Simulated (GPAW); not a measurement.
**One shape, several levels: CH4MgO (SMILES [CH3][Mg][OH])**

We compute a comparison of 3 runs (OLYP-D3(BJ)/real-space grid, PBE/real-space grid, PBE/dzp) of CH4MgO. Input form: an ASE script.

The calculation is run with GPAW 26.7.0.

### Step 1. The molecule

CH4MgO has 7 atoms, charge 0, and is taken as a singlet. As SMILES, `[CH3][Mg][OH]`. The shape comes from GFN2-xTB, which is rough for such elements, and wasn't checked as a minimum.

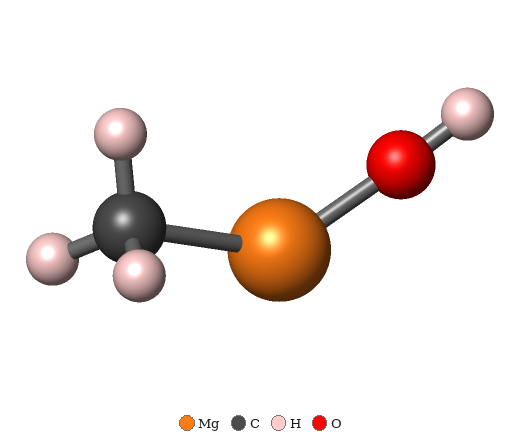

The structure, seen from a chosen angle (magnesium orange, carbon dark grey, hydrogen pink, oxygen red).

### Step 2. The charge distribution at OLYP-D3(BJ)/real-space grid (scalar-relativistic datasets) (run 1)

Input file run.xyz:

```xyz
7

Mg    -0.631570     0.315190    -0.766610
C     -0.119410     0.091970     1.224780
H      0.955530    -0.028010     1.277280
H     -0.604080    -0.790690     1.624220
H     -0.422580     0.965470     1.789360
O      0.168850    -0.141090    -2.189090
H      0.653260    -0.412820    -2.959940
```

Input file calc.py:

```python
from ase.calculators.mixing import SumCalculator
from ase.io import read
from dftd3.ase import DFTD3
from gpaw import GPAW, setup_paths
from gpaw.analyse.hirshfeld import HirshfeldPartitioning
from gpaw.atom.configurations import parameters
from gpaw.atom.generator import Generator

# Atomic positions
atoms = read('run.xyz')
atoms.center(vacuum=5.5)

# PAW datasets for this functional
for symbol in ['C', 'H', 'Mg', 'O']:
    Generator(symbol, xcname='GGA_X_OPTX+GGA_C_LYP', scalarrel=True, nofiles=True, txt=None).run(**parameters[symbol])
setup_paths.insert(0, '.')

# GPAW settings
calc = GPAW(mode='fd',
            h=0.2,
            xc='GGA_X_OPTX+GGA_C_LYP',
            occupations={'name': 'fermi-dirac', 'width': 0.02},
            maxiter=100,
            legacy_gpaw=True,
            txt='run.txt')
atoms.calc = SumCalculator([DFTD3(method='OLYP', damping='d3bj'), calc])

energy = atoms.get_potential_energy()
print(f'Energy                  {energy:.5f} eV')
hirshfeld = HirshfeldPartitioning(calc)
charges = hirshfeld.get_charges()
volumes = hirshfeld.get_effective_volume_ratios()
for symbol, q, v in zip(atoms.symbols, charges, volumes):
    print(f'{symbol:2} charge {q:7.3f}  volume ratio {v:6.3f}')
```

Command:

```console
$ python calc.py
```

Log:

```text
Energy                  -31.34759 eV
Mg charge   0.623  volume ratio  0.651
C  charge  -0.295  volume ratio  0.825
H  charge   0.019  volume ratio  0.686
H  charge   0.009  volume ratio  0.692
H  charge   0.002  volume ratio  0.702
O  charge  -0.453  volume ratio  0.973
H  charge   0.107  volume ratio  0.764
```

run.txt:

```text
___ ___ ___ _ _ _
 |   |   |_  | | | |
 | | | | | . | | | |
 |__ |  _|___|_____|  26.7.0
 |___|_|

units:  Angstrom and eV
cores:  1
OpenMP: False

Versions:
  Python: 3.12.14
  ASE:    3.29.0
  Numpy:  2.5.5
  Scipy:  1.18.1
  Libxc:  7.0.0

        _gpaw.cpython-312-x86_64-linux-gnu.so

Input parameters:
  h: 0.2
  maxiter: 100
  mode: fd
  occupations: {name: fermi-dirac,
                width: 0.02}
  xc: GGA_X_OPTX+GGA_C_LYP

System changes: positions, numbers, cell, pbc, initial_charges, initial_magmoms

Initialize ...

species:
  Mg:
    name:    Magnesium
    Z:       12.0
    valence: 10
    core:    2
    charge:  0.0  # [|e|]
    file:    Mg.GGA_X_OPTX+GGA_C_LYP
    compensation charges:
[... 90 lines left out ...]
Reference energy: -8574.969074  # eV
[... 4 lines left out ...]
 Maximum [total energy] change in last 3 cyles: 0.0005 eV / valence electron
[... 14 lines left out ...]
       k-points in crystal coordinates                weights
[... 130 lines left out ...]
Converged after 27 iterations.
[... 13 lines left out ...]
Free energy:    -30.852534
[... 92 lines left out ...]
Memory usage: 914.78 MiB
```

It took 44 s on 1 thread of Intel Xeon 6975P-C (Granite Rapids), shared host; peak memory 0.89 GiB.

Atomic charges (e):

| atom | Hirshfeld |
| --- | --- |
| Mg1 | +0.623 |
| C2 | -0.295 |
| H3 | +0.019 |
| H4 | +0.009 |
| H5 | +0.002 |
| O6 | -0.453 |
| H7 | +0.107 |

### Step 3. The charge distribution at PBE/real-space grid (scalar-relativistic datasets) (run 2)

Input file molecule.xyz:

```xyz
7

Mg    -0.631570     0.315190    -0.766610
C     -0.119410     0.091970     1.224780
H      0.955530    -0.028010     1.277280
H     -0.604080    -0.790690     1.624220
H     -0.422580     0.965470     1.789360
O      0.168850    -0.141090    -2.189090
H      0.653260    -0.412820    -2.959940
```

Input file run.py:

```python
import numpy as np
from ase.io import read
from ase.units import Debye
from gpaw import GPAW

# Structure
atoms = read('molecule.xyz')
atoms.center(vacuum=5.5)

# Calculator
dft = GPAW(mode='fd', h=0.18, xc='PBE', maxiter=150, txt='-')
atoms.calc = dft

energy = atoms.get_potential_energy()
print(f'Energy = {energy:.5f} eV')
forces = atoms.get_forces()
print('Forces (eV/Ang)')
for symbol, f in zip(atoms.symbols, forces):
    print(f'{symbol:2} {f[0]:9.4f} {f[1]:9.4f} {f[2]:9.4f}')
dipole = atoms.get_dipole_moment() / Debye
print(f'Dipole = {np.linalg.norm(dipole):.3f} D')
homo, lumo = dft.get_homo_lumo()
print(f'HOMO = {homo:.3f} eV')
print(f'LUMO = {lumo:.3f} eV')
print(f'Gap                     {lumo - homo:.3f} eV')
```

Command:

```console
$ OMP_NUM_THREADS=1 python run.py
```

Log:

```text
[...]
Number of symmetries: 1
[...]
  Number of IBZ points: 1
[...]
Spin-components: 1 (collinear spins)
Bands:           19
[...]
  Valence electrons: 24.0
[...]
  Grid points: [68 72 88]
  Charge: 0.0  # |e|
[...]
    cutoffs:
[...]
occupation numbers:
  # Zero width
[...]
xc functional:
  name: PBE with 2 nearest neighbor stencil
[...]
|iter     |     time |      energy | eigst |  dens |
[...]
|iter:   1| 00:00:06 |  -39.655133 | +1.05 |       |
[...]
|iter:  13| 00:00:35 |  -31.921380c| -7.44c| -5.44c|
Converged in 13 steps
[...]
Energy contributions relative to reference atoms: (reference = -8568.085954)
Energy contributions:
  Kinetic:          36.679915
  Coulomb:         -37.309219
  Zero:              0.537976
  External:          0.000000
  Xc:              -31.830052
  Entropy:           0.000000
  Spinorbit:         0.000000
  ----------------------------
  Free energy:     -31.921380
  Extrapolated:    -31.921380
dipole moment: (-0.441315, 0.231431, -0.112410)  # |e|*Ang
Fermi level: -3.879
Eigenvalues  # (at kpt = [0.000, 0.000, 0.000])
| band index |      eig [eV] | occ [0-2] |
|------------|---------------|-----------|
|          0 |       -79.324 |     2.000 |
|        ... |               |           |
|          4 |       -22.489 |     2.000 |
|          5 |       -15.901 |     2.000 |
|          6 |       -10.810 |     2.000 |
|          7 |        -9.018 |     2.000 |
|          8 |        -8.997 |     2.000 |
|          9 |        -6.199 |     2.000 |
|         10 |        -6.198 |     2.000 |
|         11 |        -5.690 |     2.000 |
|         12 |        -2.067 |     0.000 |
|         13 |        -0.242 |     0.000 |
[...]
Gap: 3.623 eV
Transition (v -> c):
[...]
Forces (eV/Ang)
Mg   -0.3876    0.2410    1.6184
C    -0.5963    0.3243   -0.2358
H     0.4852   -0.0364   -0.0678
H    -0.2006   -0.3660    0.3131
H    -0.0567    0.2821    0.5086
O     0.6542   -0.3892   -1.6522
H     0.1128   -0.0600   -0.4417
Dipole = 2.454 D
HOMO = -5.690 eV
LUMO = -2.067 eV
Gap                     3.623 eV
```

Wall time 36 s (1 thread of Intel Xeon 6975P-C (Granite Rapids), shared host); peak memory 1.2 GiB.

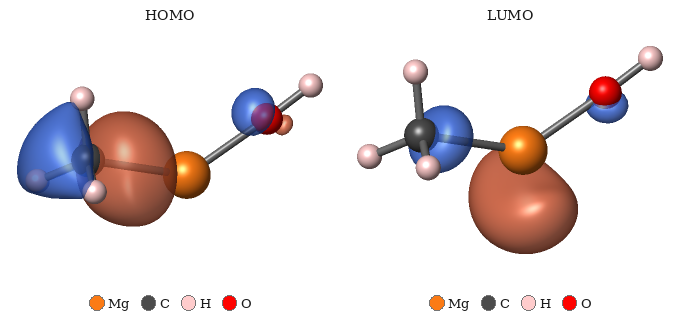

Frontier orbitals of this run, surfaces at ±0.2 Å^-3/2.

### Step 4. The charge distribution at PBE/dzp (scalar-relativistic datasets) (run 3)

Input file sp.py:

```python
import numpy as np
from ase import Atoms
from ase.units import Bohr, Debye
from gpaw import GPAW

# Structure
positions_bohr = np.array(
              [[ -1.193494,   0.595623,  -1.448683],
               [ -0.225652,   0.173798,   2.314499],
               [  1.805690,  -0.052931,   2.413709],
               [ -1.141546,  -1.494188,   3.069331],
               [ -0.798560,   1.824474,   3.381400],
               [  0.319080,  -0.266621,  -4.136781],
               [  1.234482,  -0.780117,  -5.593476]])
system = Atoms(['Mg', 'C', 'H', 'H', 'H', 'O', 'H'], positions=positions_bohr * Bohr)
system.center(vacuum=5.5)

# DFT calculator
calc = GPAW(mode='lcao', xc='PBE', basis='dzp', maxiter=150, h=0.18, txt='-')
system.calc = calc

energy = system.get_potential_energy()
print(f'Energy = {energy:.5f} eV')
forces = system.get_forces()
print('Forces (eV/Ang)')
for symbol, f in zip(system.symbols, forces):
    print(f'{symbol:2} {f[0]:9.4f} {f[1]:9.4f} {f[2]:9.4f}')
dipole = system.get_dipole_moment() / Debye
print(f'Dipole                  {np.linalg.norm(dipole):.3f} D')
homo, lumo = calc.get_homo_lumo()
print(f'HOMO                    {homo:.3f} eV')
print(f'LUMO: {lumo:.3f} eV')
print(f'Gap = {lumo - homo:.3f} eV')
```

Command:

```console
$ python3 sp.py
```

Log:

```text
[...]
Number of symmetries: 1
[...]
  Number of IBZ points: 1
[...]
basis functions: 65
Spin-components: 1 (collinear spins)
Bands:           19
[...]
  Valence electrons: 24.0
[...]
  Grid points: [68 72 88]
  Charge: 0.0  # |e|
[...]
    cutoffs:
[...]
occupation numbers:
  # Zero width
[...]
xc functional:
  name: PBE with 2 nearest neighbor stencil
[...]
|iter     |     time |      energy | eigst |  dens |
[...]
|iter:   1| 00:00:08 |  -34.625634 |      c|       |
[...]
|iter:  10| 00:00:15 |  -29.823961c|      c| -4.38c|
Converged in 10 steps
[...]
Energy contributions relative to reference atoms: (reference = -8568.085954)
Energy contributions:
  Kinetic:          39.114931
  Coulomb:         -37.131205
  Zero:              0.263199
  External:          0.000000
  Xc:              -32.070886
  Entropy:           0.000000
  Spinorbit:         0.000000
  ----------------------------
  Free energy:     -29.823961
  Extrapolated:    -29.823961
dipole moment: (-0.377719, 0.195925, -0.157724)  # |e|*Ang
Fermi level: -3.692
Eigenvalues  # (at kpt = [0.000, 0.000, 0.000])
| band index |      eig [eV] | occ [0-2] |
|------------|---------------|-----------|
|          0 |       -79.193 |     2.000 |
|        ... |               |           |
|          4 |       -22.376 |     2.000 |
|          5 |       -15.877 |     2.000 |
|          6 |       -10.686 |     2.000 |
|          7 |        -8.954 |     2.000 |
|          8 |        -8.938 |     2.000 |
|          9 |        -5.943 |     2.000 |
|         10 |        -5.869 |     2.000 |
|         11 |        -5.613 |     2.000 |
|         12 |        -1.770 |     0.000 |
|         13 |         0.061 |     0.000 |
[...]
Gap: 3.842 eV
Transition (v -> c):
[...]
Forces (eV/Ang)
Mg   -0.3671    0.2253    1.6617
C    -0.7998    0.4178   -0.6857
H     1.0446   -0.0899   -0.0464
H    -0.4502   -0.8038    0.4958
H    -0.2017    0.7084    0.7857
O     0.2998   -0.2172   -1.1563
H     0.4512   -0.2514   -1.0037
Dipole                  2.180 D
HOMO                    -5.613 eV
LUMO: -1.770 eV
Gap = 3.842 eV
```

It took 16 s on 1 thread of Intel Xeon 6975P-C (Granite Rapids), shared host; peak memory 0.97 GiB.

### Step 5. All runs side by side

| run | level | grid spacing | smearing | energy (Eh) | dipole moment (D) | HOMO energy (eV) | LUMO energy (eV) | wall time |
| --- | --- | --- | --- | --- | --- | --- | --- | --- |
| 1 | OLYP-D3(BJ)/real-space grid (scalar-relativistic datasets) | 0.2 | fermi-dirac | -316.276304 | 2.58 | -5.45 | -1.96 | 44 s |
| 2 | PBE/real-space grid (scalar-relativistic datasets) | 0.18 | – | -316.044440 | 2.45 | -5.69 | -2.07 | 36 s |
| 3 | PBE/dzp (scalar-relativistic datasets) | 0.18 | – | -315.967362 | 2.18 | -5.61 | -1.77 | 16 s |

### Step 6. Results

| quantity | value |
| --- | --- |
| run 3: energy as printed (from the program's reference atoms) | -29.8240 eV |
| run 3: dipole moment | 2.18 D |
| run 3: HOMO energy | -5.61 eV |
| run 3: LUMO energy | -1.77 eV |
| run 3: HOMO–LUMO gap | 3.84 eV |
| run 3: largest force on an atom | 1.717 eV/Å |

In words: The dipole moment (its size) runs from 2.18 D (PBE/dzp) to 2.58 D (OLYP-D3(BJ)/real-space grid). The two ends differ in method and basis. The HOMO–LUMO gap runs from 3.49 eV (OLYP-D3(BJ)/real-space grid) to 3.84 eV (PBE/dzp). Totals of different functionals can't be ranked against each other. All runs together took 95 s, the longest 44 s.
